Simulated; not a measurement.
# Geometry relaxation, with input and output: HgSe2 (part 1 of 2)

The run: geometry relaxation of HgSe2 (P6/mmm, 3 atoms in the cell). Method and program: DFT PBE, scalar-relativistic, plane waves, PAW, no spin polarisation.

The structure was built on a prototype by a generator; it need not be a known phase. It belongs to a series of runs on one base structure; here: AlB2 type (P6/mmm, No. 191). Figures and captions count atoms from 1; the log counts them from 0 in places.

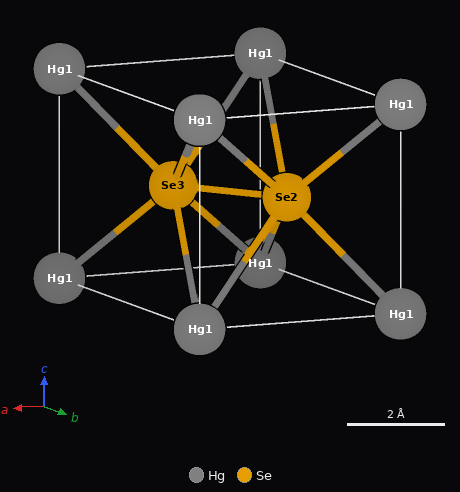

**Figure 1.** The structure as given in the input (ball-and-stick view of the cell of the calculation, seen at an oblique angle; atoms are numbered from 1 in the order of the input). Near neighbours in the crystal (not all of them lie inside the picture): Hg has 12 Se at 3.37 Å; Se has 6 Hg at 3.37 Å and 3 Se at 2.46 Å.

Key numbers:

| quantity | value |
| --- | --- |
| outcome | converged |
| space group (tolerance 0.01 Å) | P6/mmm (191) |
| electrons treated | 52 |
| free energy | −24750.5440 eV |
| Fermi energy | 9.856 eV |
| gap on the k-point mesh | none (metallic) |
| pressure | 0.14 GPa |
| final volume | 74.15 Å³ |
| largest force (length of the vector) at the end | under 0.001 eV/Å |
| final cell | a = 4.699 Å, b = 4.699 Å, c = 3.877 Å, α = 90.00°, β = 90.00°, γ = 120.00° |
| hardware | 1 thread of Arm Neoverse V1, 24 GiB of memory available, shared host |
| wall time | 35 s |
| peak memory | 0.36 GiB |

Remarks:

Spin–orbit coupling is left out, which matters for Hg.

Input file:
```yaml
crystal:
  lattice:
    - [4.2641547348, 0.0, 0.0]
    - [-2.1320773674, 3.692866326, 0.0]
    - [0.0, 0.0, 4.6041537834]
  atoms:
    - { symbol: Hg, position: [0.0, 0.0, 0.0] }
    - { symbol: Se, position: [0.3333333333, 0.6666666667, 0.5] }
    - { symbol: Se, position: [0.6666666667, 0.3333333333, 0.5] }
basis:
  ecutwfc: 420
kpoints:
  mp_grid: { grid: [6, 6, 4] }
hamiltonian:
  xc: pbe
scf:
  occupations: { method: gaussian, width: 0.1 }
  lower_state_search: "off"
output:
  forces: true
  stress: true
  eigenvalues: true
relax:
  adjacent_minimum: "off"
  f_tol: 0.04
  max_steps: 70
  cell: { stress_tol: 0.4 }
```

Run as:
```bash
dft run input.yaml --threads 1 --pin off --max-ram 2560MiB --backend cpu --events-out ev --progress --plain --runs-dir out
```

Log:
```
Engine: dft, aarch64-unknown-linux-gnu
Pseudopotentials: kind: paw
Pseudopotential: Hg, paw, valence charge 20, recommended cutoff 420 eV (normal), Hg.paw
Pseudopotential: Se, paw, valence charge 16, recommended cutoff 420 eV (normal), Se.paw
Functional definition: PBE
  parameter kappa = 0.804
  parameter beta = 0.06672455060314922
  exchange = pbe_x(kappa = kappa, mu = beta*pi^2/3)
  correlation = pbe_c(beta = beta)
Crystal: 3 atoms, lattice volume = 72.501 Å³
Basis set: ecut = 420 eV, 1413 PW (Γ), exchange–correlation on 60×60×64 points (8 copies of the dense FFT grid, shifted against one another)
Bands: 32, of which v1, the nominal top of the filled ones, is band 26 counted from 1 (25 counted from 0)
Symmetry: 24 space group operations
Space group: P6/mmm (ITA 191), of the structure as read, at distance tolerance 4.2e-5 Å
k-points: 21 of 144
Non-local potential: Hg, projectors of the file, l = 0: 3, l = 1: 2, l = 2: 2, l = 3: 1
Non-local potential: Se, projectors of the file, l = 0: 2, l = 1: 2, l = 2: 3, l = 3: 1
PAW form: soft (Blöchl's): semilocal exchange-correlation on the pseudo side does not see the compensation charge
PAW one-centre angular grid: Hg, 590 points (default); XC on 64 Gauss nodes
PAW one-centre angular grid: Se, 590 points (default); XC on 64 Gauss nodes
Initial density: superposition of atomic densities (neutral atoms: chi_scale 0, normalization atom), corrected by the library's trained network
Initial wavefunctions: pseudopotential atomic-orbital guess
Functional: x = pbe(κ = 0.804, μ = 0.2195149727645171), c = pbe(β = 0.06672455060314922)
SCF iter   1: F=—  HF=-24750.086799 eV  |F-HF|=—  |Δ(HF+E_count)|=         —  Δρ=5.52e-3  dr2=5.26e-2  ethr=1.77e-3  ⟨swp⟩=5.5  Hψ=2546  notcnv=0  defer=2
preconditioner: auto → LDOS  [metal: Δε(μ)=0.085 eV  Ē_g=10.714 eV  σ=0.100 eV  W_gap=0.42  n_scr=20 (ndim 8)  ℏωp=21.4 eV  f_vac=0.046  D(μ)=1.57/eV (n_scr^D=8)  β→1.0]
SCF iter   2: F=—  HF=-24750.073687 eV  |F-HF|=—  |Δ(HF+E_count)|=   1.31e-2  Δρ=3.27e-3  dr2=7.06e-3  ethr=1.01e-4  ⟨swp⟩=2.0  Hψ=1190  notcnv=0  defer=19
SCF iter   3: F=—  HF=-24750.072152 eV  |F-HF|=—  |Δ(HF+E_count)|=   1.54e-3  Δρ=5.81e-4  dr2=4.54e-4  ethr=1.36e-5  ⟨swp⟩=2.0  Hψ=908  notcnv=0  defer=19
SCF iter   4: F=—  HF=-24750.072081 eV  |F-HF|=—  |Δ(HF+E_count)|=   7.07e-5  Δρ=3.76e-4  dr2=8.44e-5  ethr=8.74e-7  ⟨swp⟩=2.0  Hψ=1178  notcnv=0  defer=19
SCF iter   5: F=—  HF=-24750.072019 eV  |F-HF|=—  |Δ(HF+E_count)|=   6.21e-5  Δρ=3.02e-5  dr2=3.84e-7  ethr=1.62e-7  ⟨swp⟩=2.0  Hψ=1152  notcnv=0  defer=19
SCF iter   6: F=-24750.072020 eV  HF=-24750.072020 eV  |F-HF|=3.32e-8  |Δ(HF+E_count)|=   3.67e-7  Δρ=6.42e-6  dr2=3.63e-8  ethr=1.92e-10  ⟨swp⟩=8.4  Hψ=3087  notcnv=0
SCF 1 converged in 6 iterations: F = -24750.072020 eV  dr2 = 3.63e-8
  greatest PAW one-centre occupation: 1.000 electrons in one spin orbital (limit 2), on the Hg atom at site 0 (counted from 0), in its partial waves of l = 0
relax step   1: F+E_penalty+E_count = -24750.07201961 eV  Δ(F+E_penalty+E_count) = +0.000e0 eV  max|allowed force component| = 1.974e-16 eV/Å  Δτ_max = 0.0000 Å  P = +10.478 GPa  Ω = 72.501 Å³  (6 SCF iters, dr2 threshold 1.00e-7 eV, accepted)
Crystal: 3 atoms, lattice volume = 80.427 Å³
Basis set: ecut = 420 eV, 1569 PW (Γ), exchange–correlation on 60×60×64 points (8 copies of the dense FFT grid, shifted against one another)
Initial density: handed on by an earlier stage of this run
Initial wavefunctions: those handed on with the density
iter 1 solved again at ethr=2.84e-5 eV; its pass at ethr=3.10e-3 eV (dr2=1.48e-2 eV) is discarded
SCF iter   1: F=—  HF=-24750.469344 eV  |F-HF|=—  |Δ(HF+E_count)|=         —  Δρ=3.03e-3  dr2=1.46e-2  ethr=2.84e-5  ⟨swp⟩=2.0  Hψ=4041  notcnv=0
preconditioner: auto → LDOS  [metal: Δε(μ)=0.022 eV  Ē_g=10.155 eV  σ=0.100 eV  W_gap=0.13  n_scr=20 (ndim 8)  ℏωp=20.3 eV  f_vac=0.066  D(μ)=1.89/eV (n_scr^D=8)  β→1.0]
SCF iter   2: F=—  HF=-24750.466200 eV  |F-HF|=—  |Δ(HF+E_count)|=   3.14e-3  Δρ=1.37e-3  dr2=1.30e-3  ethr=2.81e-5  ⟨swp⟩=2.1  Hψ=1144  notcnv=0
SCF iter   3: F=—  HF=-24750.465937 eV  |F-HF|=—  |Δ(HF+E_count)|=   2.64e-4  Δρ=1.04e-3  dr2=7.85e-4  ethr=2.50e-6  ⟨swp⟩=2.0  Hψ=1222  notcnv=0
SCF iter   4: F=—  HF=-24750.465565 eV  |F-HF|=—  |Δ(HF+E_count)|=   3.72e-4  Δρ=6.36e-5  dr2=2.60e-6  ethr=1.51e-6  ⟨swp⟩=2.0  Hψ=1187  notcnv=0
SCF iter   5: F=—  HF=-24750.465588 eV  |F-HF|=—  |Δ(HF+E_count)|=   2.31e-5  Δρ=2.28e-5  dr2=5.06e-7  ethr=5.77e-10  ⟨swp⟩=7.3  Hψ=3548  notcnv=0
SCF iter   6: F=-24750.465588 eV  HF=-24750.465588 eV  |F-HF|=8.44e-9  |Δ(HF+E_count)|=   2.32e-7  Δρ=4.08e-6  dr2=1.10e-8  ethr=5.77e-10  ⟨swp⟩=5.6  Hψ=2851  notcnv=0
SCF 2 converged in 6 iterations: F = -24750.465588 eV  dr2 = 1.10e-8
relax step   2: F+E_penalty+E_count = -24750.46558759 eV  Δ(F+E_penalty+E_count) = -3.936e-1 eV  max|allowed force component| = 1.542e-16 eV/Å  Δτ_max = 0.0000 Å  P = +2.778 GPa  Ω = 80.427 Å³  energy of the carried Pulay correction = -1.137e-3 eV  (6 SCF iters, dr2 threshold 3.00e-7 eV, accepted)
Crystal: 3 atoms, lattice volume = 83.451 Å³
Basis set: ecut = 420 eV, 1653 PW (Γ), exchange–correlation on 60×60×64 points (8 copies of the dense FFT grid, shifted against one another)
iter 1 solved again at ethr=7.84e-6 eV; its pass at ethr=3.10e-3 eV (dr2=4.07e-3 eV) is discarded
SCF iter   1: F=—  HF=-24750.512943 eV  |F-HF|=—  |Δ(HF+E_count)|=         —  Δρ=1.30e-3  dr2=3.94e-3  ethr=7.84e-6  ⟨swp⟩=2.0  Hψ=3854  notcnv=0
preconditioner: auto → LDOS  [metal: Δε(μ)=0.056 eV  Ē_g=10.021 eV  σ=0.100 eV  W_gap=0.31  n_scr=20 (ndim 8)  ℏωp=19.9 eV  f_vac=0.071  D(μ)=2.02/eV (n_scr^D=20)  β→1.0]
SCF iter   2: F=—  HF=-24750.512130 eV  |F-HF|=—  |Δ(HF+E_count)|=   8.12e-4  Δρ=8.45e-4  dr2=5.55e-4  ethr=7.58e-6  ⟨swp⟩=2.0  Hψ=891  notcnv=0
SCF iter   3: F=—  HF=-24750.511987 eV  |F-HF|=—  |Δ(HF+E_count)|=   1.44e-4  Δρ=3.16e-4  dr2=9.24e-5  ethr=1.07e-6  ⟨swp⟩=2.0  Hψ=1192  notcnv=0
SCF iter   4: F=—  HF=-24750.511965 eV  |F-HF|=—  |Δ(HF+E_count)|=   2.16e-5  Δρ=5.31e-5  dr2=4.43e-6  ethr=1.78e-7  ⟨swp⟩=2.0  Hψ=1181  notcnv=0
SCF iter   5: F=-24750.511964 eV  HF=-24750.511964 eV  |F-HF|=8.05e-8  |Δ(HF+E_count)|=   1.01e-6  Δρ=1.09e-5  dr2=1.65e-7  ethr=5.77e-10  ⟨swp⟩=5.5  Hψ=3422  notcnv=0
SCF 3 converged in 5 iterations: F = -24750.511964 eV  dr2 = 1.65e-7
relax step   3: F+E_penalty+E_count = -24750.51196389 eV  Δ(F+E_penalty+E_count) = -4.638e-2 eV  max|allowed force component| = 2.591e-16 eV/Å  Δτ_max = 0.0000 Å  P = +0.598 GPa  Ω = 83.451 Å³  energy of the carried Pulay correction = -1.520e-3 eV  (5 SCF iters, dr2 threshold 3.00e-7 eV, accepted)
Crystal: 3 atoms, lattice volume = 84.168 Å³
Basis set: ecut = 420 eV, 1677 PW (Γ), exchange–correlation on 60×60×64 points (8 copies of the dense FFT grid, shifted against one another)
iter 1 solved again at ethr=1.41e-6 eV; its pass at ethr=3.10e-3 eV (dr2=7.35e-4 eV) is discarded
SCF iter   1: F=—  HF=-24750.516508 eV  |F-HF|=—  |Δ(HF+E_count)|=         —  Δρ=6.48e-4  dr2=7.13e-4  ethr=1.41e-6  ⟨swp⟩=3.0  Hψ=3935  notcnv=0
preconditioner: auto → LDOS  [metal: Δε(μ)=0.066 eV  Ē_g=9.994 eV  σ=0.100 eV  W_gap=0.36  n_scr=20 (ndim 8)  ℏωp=19.8 eV  f_vac=0.071  D(μ)=2.12/eV (n_scr^D=20)  β→1.0]
SCF iter   2: F=—  HF=-24750.516361 eV  |F-HF|=—  |Δ(HF+E_count)|=   1.47e-4  Δρ=3.74e-4  dr2=1.13e-4  ethr=1.37e-6  ⟨swp⟩=2.0  Hψ=926  notcnv=0
SCF iter   3: F=—  HF=-24750.516353 eV  |F-HF|=—  |Δ(HF+E_count)|=   8.36e-6  Δρ=1.18e-4  dr2=1.39e-5  ethr=2.17e-7  ⟨swp⟩=2.0  Hψ=1191  notcnv=0
SCF iter   4: F=—  HF=-24750.516349 eV  |F-HF|=—  |Δ(HF+E_count)|=   3.99e-6  Δρ=2.95e-5  dr2=8.02e-7  ethr=2.67e-8  ⟨swp⟩=2.0  Hψ=1175  notcnv=0
SCF iter   5: F=-24750.516349 eV  HF=-24750.516349 eV  |F-HF|=1.12e-8  |Δ(HF+E_count)|=   1.26e-7  Δρ=5.45e-6  dr2=2.18e-8  ethr=5.77e-10  ⟨swp⟩=6.7  Hψ=3240  notcnv=0
SCF 4 converged in 5 iterations: F = -24750.516349 eV  dr2 = 2.18e-8
relax step   4: F+E_penalty+E_count = -24750.51634875 eV  Δ(F+E_penalty+E_count) = -4.385e-3 eV  max|allowed force component| = 7.401e-17 eV/Å  Δτ_max = 0.0000 Å  P = -0.046 GPa  Ω = 84.168 Å³  energy of the carried Pulay correction = -1.606e-3 eV  (5 SCF iters, dr2 threshold 3.00e-7 eV, accepted)
Crystal: 3 atoms, lattice volume = 83.993 Å³
iter 1 solved again at ethr=2.58e-7 eV; its pass at ethr=3.10e-3 eV (dr2=1.34e-4 eV) is discarded
SCF iter   1: F=—  HF=-24750.517480 eV  |F-HF|=—  |Δ(HF+E_count)|=         —  Δρ=3.68e-4  dr2=1.26e-4  ethr=2.58e-7  ⟨swp⟩=3.0  Hψ=4012  notcnv=0
preconditioner: auto → LDOS  [metal: Δε(μ)=0.064 eV  Ē_g=10.002 eV  σ=0.100 eV  W_gap=0.35  n_scr=20 (ndim 8)  ℏωp=19.8 eV  f_vac=0.071  D(μ)=2.22/eV (n_scr^D=20)  β→1.0]
SCF iter   2: F=—  HF=-24750.517459 eV  |F-HF|=—  |Δ(HF+E_count)|=   2.14e-5  Δρ=1.31e-4  dr2=1.26e-5  ethr=2.42e-7  ⟨swp⟩=2.0  Hψ=926  notcnv=0
SCF iter   3: F=—  HF=-24750.517466 eV  |F-HF|=—  |Δ(HF+E_count)|=   7.18e-6  Δρ=6.17e-5  dr2=3.32e-6  ethr=2.43e-8  ⟨swp⟩=2.0  Hψ=1202  notcnv=0
SCF iter   4: F=—  HF=-24750.517475 eV  |F-HF|=—  |Δ(HF+E_count)|=   9.39e-6  Δρ=2.58e-5  dr2=6.08e-7  ethr=6.39e-9  ⟨swp⟩=2.0  Hψ=1157  notcnv=0
SCF iter   5: F=—  HF=-24750.517475 eV  |F-HF|=—  |Δ(HF+E_count)|=   1.24e-7  Δρ=6.75e-6  dr2=3.92e-8  ethr=1.17e-9  ⟨swp⟩=2.0  Hψ=1001  notcnv=0
SCF iter   6: F=—  HF=-24750.517475 eV  |F-HF|=—  |Δ(HF+E_count)|=   9.66e-9  Δρ=8.69e-7  dr2=5.25e-10  ethr=3.69e-12  ⟨swp⟩=4.1  Hψ=3499  notcnv=0
SCF iter   7: F=-24750.517475 eV  HF=-24750.517475 eV  |F-HF|=3.64e-12  |Δ(HF+E_count)|=  3.86e-10  Δρ=3.30e-7  dr2=6.49e-11  ethr=1.01e-12  ⟨swp⟩=4.1  Hψ=2299  notcnv=0
SCF 5 converged in 7 iterations: F = -24750.517475 eV  dr2 = 6.49e-11
relax step   5: F+E_penalty+E_count = -24750.51747521 eV  Δ(F+E_penalty+E_count) = -1.126e-3 eV  max|allowed force component| = 1.850e-16 eV/Å  Δτ_max = 0.0000 Å  P = -0.197 GPa  Ω = 83.993 Å³  energy of the carried Pulay correction = -1.583e-3 eV  (7 SCF iters, accepted)
Crystal: 3 atoms, lattice volume = 82.530 Å³
Basis set: ecut = 420 eV, 1629 PW (Γ), exchange–correlation on 60×60×64 points (8 copies of the dense FFT grid, shifted against one another)
iter 1 solved again at ethr=3.68e-6 eV; its pass at ethr=3.10e-3 eV (dr2=1.91e-3 eV) is discarded
SCF iter   1: F=—  HF=-24750.521441 eV  |F-HF|=—  |Δ(HF+E_count)|=         —  Δρ=1.44e-3  dr2=1.63e-3  ethr=3.68e-6  ⟨swp⟩=3.0  Hψ=4228  notcnv=0
preconditioner: auto → LDOS  [metal: Δε(μ)=0.021 eV  Ē_g=10.048 eV  σ=0.100 eV  W_gap=0.12  n_scr=20 (ndim 8)  ℏωp=20.0 eV  f_vac=0.057  D(μ)=2.96/eV (n_scr^D=20)  β→1.0]
SCF iter   2: F=—  HF=-24750.521111 eV  |F-HF|=—  |Δ(HF+E_count)|=   3.31e-4  Δρ=3.96e-4  dr2=1.08e-4  ethr=3.14e-6  ⟨swp⟩=2.0  Hψ=922  notcnv=0
SCF iter   3: F=—  HF=-24750.521146 eV  |F-HF|=—  |Δ(HF+E_count)|=   3.54e-5  Δρ=1.98e-4  dr2=3.63e-5  ethr=2.07e-7  ⟨swp⟩=2.0  Hψ=1211  notcnv=0
SCF iter   4: F=—  HF=-24750.521164 eV  |F-HF|=—  |Δ(HF+E_count)|=   1.81e-5  Δρ=5.11e-5  dr2=1.97e-6  ethr=6.99e-8  ⟨swp⟩=2.0  Hψ=1200  notcnv=0
SCF iter   5: F=—  HF=-24750.521171 eV  |F-HF|=—  |Δ(HF+E_count)|=   6.36e-6  Δρ=1.46e-5  dr2=1.96e-7  ethr=3.78e-9  ⟨swp⟩=2.0  Hψ=1216  notcnv=0
SCF iter   6: F=—  HF=-24750.521171 eV  |F-HF|=—  |Δ(HF+E_count)|=   3.75e-8  Δρ=3.28e-6  dr2=7.99e-9  ethr=3.77e-10  ⟨swp⟩=2.0  Hψ=1197  notcnv=0
SCF iter   7: F=-24750.521171 eV  HF=-24750.521171 eV  |F-HF|=1.38e-10  |Δ(HF+E_count)|=   3.44e-9  Δρ=1.07e-6  dr2=1.16e-9  ethr=3.69e-12  ⟨swp⟩=5.9  Hψ=3111  notcnv=0
SCF 6 converged in 7 iterations: F = -24750.521171 eV  dr2 = 1.16e-9
relax step   6: F+E_penalty+E_count = -24750.52117069 eV  Δ(F+E_penalty+E_count) = -3.695e-3 eV  max|allowed force component| = 2.961e-16 eV/Å  Δτ_max = 0.0000 Å  P = -0.461 GPa  Ω = 82.530 Å³  energy of the carried Pulay correction = -1.392e-3 eV  (7 SCF iters, accepted)
Crystal: 3 atoms, lattice volume = 79.441 Å³
Basis set: ecut = 420 eV, 1545 PW (Γ), exchange–correlation on 60×60×64 points (8 copies of the dense FFT grid, shifted against one another)
iter 1 solved again at ethr=7.94e-6 eV; its pass at ethr=3.10e-3 eV (dr2=4.13e-3 eV) is discarded
SCF iter   1: F=—  HF=-24750.531569 eV  |F-HF|=—  |Δ(HF+E_count)|=         —  Δρ=2.49e-3  dr2=4.22e-3  ethr=7.94e-6  ⟨swp⟩=2.6  Hψ=4582  notcnv=0
preconditioner: auto → LDOS  [metal: Δε(μ)=0.024 eV  Ē_g=10.186 eV  σ=0.100 eV  W_gap=0.14  n_scr=20 (ndim 8)  ℏωp=20.4 eV  f_vac=0.038  D(μ)=3.46/eV (n_scr^D=26)  β→1.0]
SCF iter   2: F=—  HF=-24750.530713 eV  |F-HF|=—  |Δ(HF+E_count)|=   8.56e-4  Δρ=6.14e-4  dr2=2.34e-4  ethr=7.94e-6  ⟨swp⟩=2.0  Hψ=915  notcnv=0
SCF iter   3: F=—  HF=-24750.530912 eV  |F-HF|=—  |Δ(HF+E_count)|=   2.00e-4  Δρ=3.18e-4  dr2=7.95e-5  ethr=4.51e-7  ⟨swp⟩=2.0  Hψ=1203  notcnv=0
SCF iter   4: F=—  HF=-24750.530895 eV  |F-HF|=—  |Δ(HF+E_count)|=   1.76e-5  Δρ=8.17e-5  dr2=4.35e-6  ethr=1.53e-7  ⟨swp⟩=2.0  Hψ=1182  notcnv=0
SCF iter   5: F=—  HF=-24750.530896 eV  |F-HF|=—  |Δ(HF+E_count)|=   1.79e-6  Δρ=3.17e-5  dr2=8.50e-7  ethr=8.36e-9  ⟨swp⟩=2.4  Hψ=1225  notcnv=0
SCF iter   6: F=-24750.530896 eV  HF=-24750.530896 eV  |F-HF|=4.47e-8  |Δ(HF+E_count)|=   1.46e-7  Δρ=7.37e-6  dr2=8.32e-8  ethr=5.77e-10  ⟨swp⟩=7.0  Hψ=3524  notcnv=0
SCF 7 converged in 6 iterations: F = -24750.530896 eV  dr2 = 8.32e-8
relax step   7: F+E_penalty+E_count = -24750.53089617 eV  Δ(F+E_penalty+E_count) = -9.725e-3 eV  max|allowed force component| = 1.264e-16 eV/Å  Δτ_max = 0.0000 Å  P = -0.583 GPa  Ω = 79.441 Å³  energy of the carried Pulay correction = -9.758e-4 eV  (6 SCF iters, dr2 threshold 3.00e-7 eV, accepted)
Crystal: 3 atoms, lattice volume = 76.181 Å³
Basis set: ecut = 420 eV, 1471 PW (Γ), exchange–correlation on 60×60×64 points (8 copies of the dense FFT grid, shifted against one another)
iter 1 solved again at ethr=1.19e-5 eV; its pass at ethr=3.10e-3 eV (dr2=6.17e-3 eV) is discarded
SCF iter   1: F=—  HF=-24750.542613 eV  |F-HF|=—  |Δ(HF+E_count)|=         —  Δρ=3.02e-3  dr2=6.41e-3  ethr=1.19e-5  ⟨swp⟩=2.5  Hψ=4591  notcnv=0
preconditioner: auto → LDOS  [metal: Δε(μ)=0.003 eV  Ē_g=10.350 eV  σ=0.100 eV  W_gap=0.02  n_scr=20 (ndim 8)  ℏωp=20.8 eV  f_vac=0.016  D(μ)=2.94/eV (n_scr^D=20)  β→1.0]
SCF iter   2: F=—  HF=-24750.540944 eV  |F-HF|=—  |Δ(HF+E_count)|=   1.67e-3  Δρ=9.01e-4  dr2=5.97e-4  ethr=1.19e-5  ⟨swp⟩=2.0  Hψ=955  notcnv=0
SCF iter   3: F=—  HF=-24750.541040 eV  |F-HF|=—  |Δ(HF+E_count)|=   9.63e-5  Δρ=3.80e-4  dr2=1.04e-4  ethr=1.15e-6  ⟨swp⟩=2.0  Hψ=1137  notcnv=0
SCF iter   4: F=—  HF=-24750.541077 eV  |F-HF|=—  |Δ(HF+E_count)|=   3.68e-5  Δρ=1.46e-4  dr2=1.69e-5  ethr=2.00e-7  ⟨swp⟩=2.0  Hψ=913  notcnv=0
SCF iter   5: F=—  HF=-24750.541075 eV  |F-HF|=—  |Δ(HF+E_count)|=   1.92e-6  Δρ=3.78e-5  dr2=1.18e-6  ethr=3.24e-8  ⟨swp⟩=2.0  Hψ=1156  notcnv=0
SCF iter   6: F=-24750.541074 eV  HF=-24750.541074 eV  |F-HF|=8.36e-9  |Δ(HF+E_count)|=   5.74e-7  Δρ=4.59e-6  dr2=1.37e-8  ethr=5.77e-10  ⟨swp⟩=7.6  Hψ=3573  notcnv=0
SCF 8 converged in 6 iterations: F = -24750.541074 eV  dr2 = 1.37e-8
relax step   8: F+E_penalty+E_count = -24750.54107436 eV  Δ(F+E_penalty+E_count) = -1.018e-2 eV  max|allowed force component| = 8.327e-17 eV/Å  Δτ_max = 0.0000 Å  P = -0.401 GPa  Ω = 76.181 Å³  energy of the carried Pulay correction = -5.086e-4 eV  (6 SCF iters, dr2 threshold 3.00e-7 eV, accepted)
Crystal: 3 atoms, lattice volume = 75.582 Å³
iter 1 solved again at ethr=4.09e-7 eV; its pass at ethr=3.10e-3 eV (dr2=2.13e-4 eV) is discarded
```
